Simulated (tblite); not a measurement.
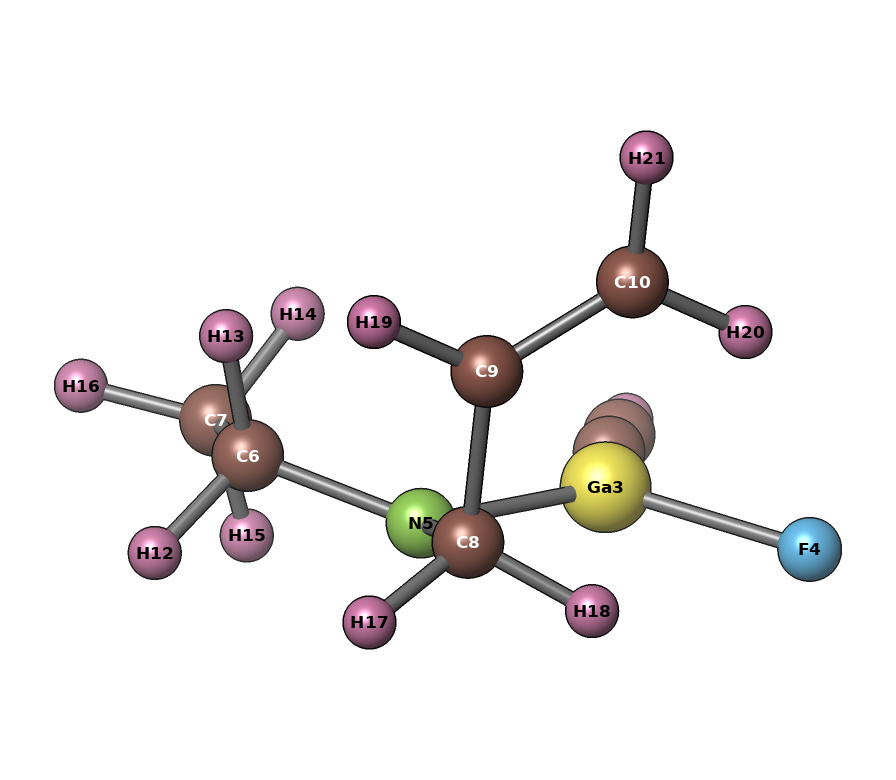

N5 lies behind C8. The molecule seen a little off the C8–N5 bond, C8 in front. Atoms fade into the background with distance from the viewer. Computed geometry: GFN2-xTB optimisation. A GFN2-xTB frequency run at this geometry shows a minimum.

### What is the torsion angle C9–C8–N5–Ga3? The sign is positive where the front bond must turn clockwise to cover the back bond.

85°, about perpendicular.

The GFN2-xTB harmonic vibrations run behind this (21 atoms in its input) took 0.83 s on one thread of Arm Neoverse V2, with a peak memory of 0.18 GiB. The host was shared, so the time is rough.
